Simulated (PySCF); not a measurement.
```yaml
atoms:
  - { symbol: C, position_ang: [-3.3864, 0.6387, -0.0407] }
  - { symbol: C, position_ang: [-2.9497, -0.6132, 0.3618] }
  - { symbol: C, position_ang: [-1.5976, -0.8797, 0.4521] }
  - { symbol: C, position_ang: [-0.6590, 0.1052, 0.1476] }
  - { symbol: C, position_ang: [0.7719, -0.2097, 0.2636] }
  - { symbol: C, position_ang: [1.7334, 0.7707, 0.5211] }
  - { symbol: C, position_ang: [3.0616, 0.3974, 0.6174] }
  - { symbol: C, position_ang: [3.3983, -0.9378, 0.4575] }
  - { symbol: C, position_ang: [2.3714, -1.8397, 0.2217] }
  - { symbol: N, position_ang: [1.1037, -1.4933, 0.1296] }
  - { symbol: C, position_ang: [-1.1074, 1.3569, -0.2682] }
  - { symbol: C, position_ang: [-2.4619, 1.6188, -0.3609] }
  - { symbol: H, position_ang: [-4.4435, 0.8489, -0.1101] }
  - { symbol: H, position_ang: [-3.6679, -1.3828, 0.6045] }
  - { symbol: H, position_ang: [-1.2421, -1.8505, 0.7605] }
  - { symbol: H, position_ang: [1.4437, 1.8001, 0.6640] }
  - { symbol: H, position_ang: [3.8240, 1.1370, 0.8186] }
  - { symbol: H, position_ang: [4.4228, -1.2695, 0.5214] }
  - { symbol: H, position_ang: [2.5727, -2.8968, 0.0996] }
  - { symbol: H, position_ang: [-0.3985, 2.1238, -0.5439] }
  - { symbol: H, position_ang: [-2.7985, 2.5923, -0.6874] }
```

Geometry: GFN2-xTB.

The calculation used PySCF 2.14.0, wB97X-D/pcSseg-1, SCF density, in a chloroform solvent model, non-relativistic.

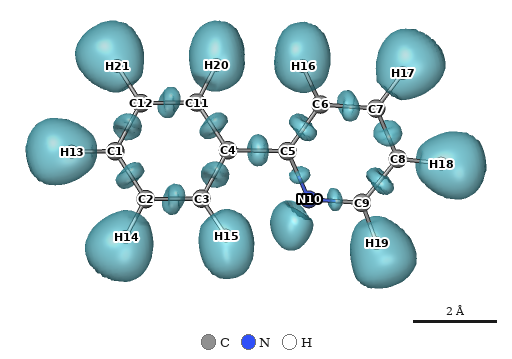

C$_{11}$H$_{9}$N (SMILES c1ccc(-c2ccccn2)cc1). Isosurface of the ELF at 0.85 (cyan), seen at a tilt. Core shells and regions of very low density are left out.

### Where are the electrons localised?

The surface consists of eleven regions between bonded C–C atoms (shared pairs), two regions between bonded C–N atoms (shared pairs), nine regions around hydrogen nuclei and one lobe on N, pointing away from the bonds (lone pairs).

Values along some short contacts:
C–N (1.32 Å): the ELF peaks at about 0.90 between the atoms, as expected for a covalent bond. C–C (1.38 Å): the ELF peaks at about 0.95 between the atoms: a covalent bond.

Run time: the wB97X-D/pcSseg-1 NMR shielding run behind this (21 atoms in its input) took 93 s of wall time on one thread of Arm Neoverse V1, with a peak memory of 1.4 GiB. The host was shared with other jobs.
